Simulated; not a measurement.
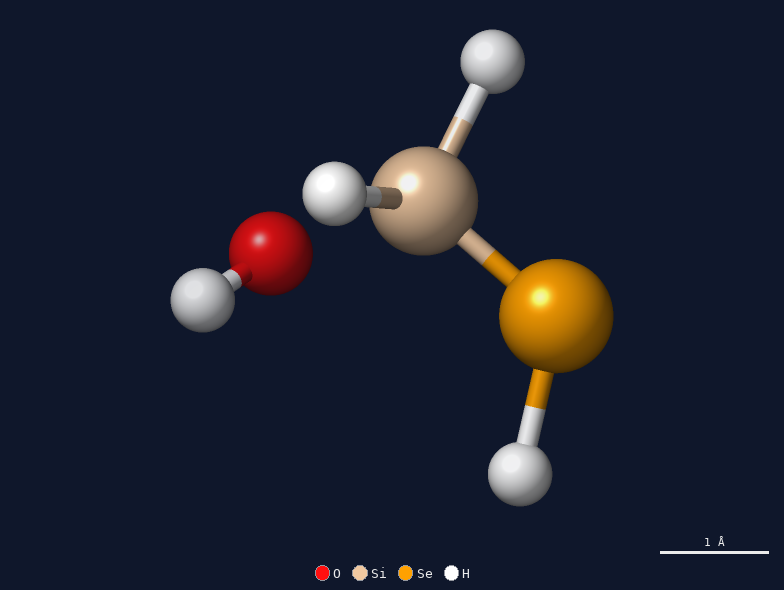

The picture shows the input geometry.

The calculation was set up as follows.

```yaml
crystal:
  periodic: [false, false, false]
  atoms:
    - {symbol: O, position_ang: [1.161229, -1.002710, 1.163301]}
    - {symbol: Si, position_ang: [-0.165053, 0.533643, 0.120355]}
    - {symbol: Se, position_ang: [-1.560947, -0.099742, -0.466778]}
    - {symbol: H, position_ang: [-1.472383, -1.388090, -1.249347]}
    - {symbol: H, position_ang: [0.658366, 1.146360, -0.951559]}
    - {symbol: H, position_ang: [-0.583015, 1.528525, 1.129166]}
    - {symbol: H, position_ang: [1.711665, -1.125491, 0.374095]}
basis:
  gaussian: {orbitals: def2-SVP}
hamiltonian: {xc: pbe, dispersion: d4}
relax: {f_tol: 0.03, max_steps: 250}
```

Command:

```sh
dft run in.yaml --threads 2 --pin off --events-out ev --progress --plain --max-ram 4352MiB
```

Result (its end):

```
mean field -75312.72951264 eV, -2767.6917607880 hartree, gradient 2.6e-5 eV, S^2 0.000000; 1 other end points of the search recorded, 0 dependent functions left out
the calculation of the forces begins
reference -75312.72954194 eV, -2767.6917618648 hartree; 30, 30 occupied and 54, 54 virtual orbitals, 917 factors
Total energy: -75312.86631933 eV, -2767.6967883412 hartree
Atom 0 at     1.196708    -0.461791     1.062627 Å, force    -0.005218     0.007080    -0.005832 eV/Å
Atom 1 at     0.063674     0.460771     0.235814 Å, force    -0.001084    -0.000255     0.010064 eV/Å
Atom 2 at    -1.884010    -0.654630    -0.295190 Å, force     0.001263    -0.002274    -0.002237 eV/Å
Atom 3 at    -1.381036    -1.019151    -1.644128 Å, force    -0.001172    -0.002112    -0.001214 eV/Å
Atom 4 at     0.609773     1.011294    -1.054464 Å, force     0.004277    -0.004051    -0.000045 eV/Å
Atom 5 at    -0.314319     1.546249     1.190842 Å, force     0.002044     0.003175     0.002732 eV/Å
Atom 6 at     1.459072    -1.290248     0.623733 Å, force    -0.000113    -0.001562    -0.003467 eV/Å
Dipole moment:     0.181613    -0.164177    -0.271495 e Å
```

Timing: the calculation behind this (7 atoms in its input) needed 16 s of wall time on 2 threads of Arm Neoverse V2. The host was shared, so the time is rough. The program was a development build.
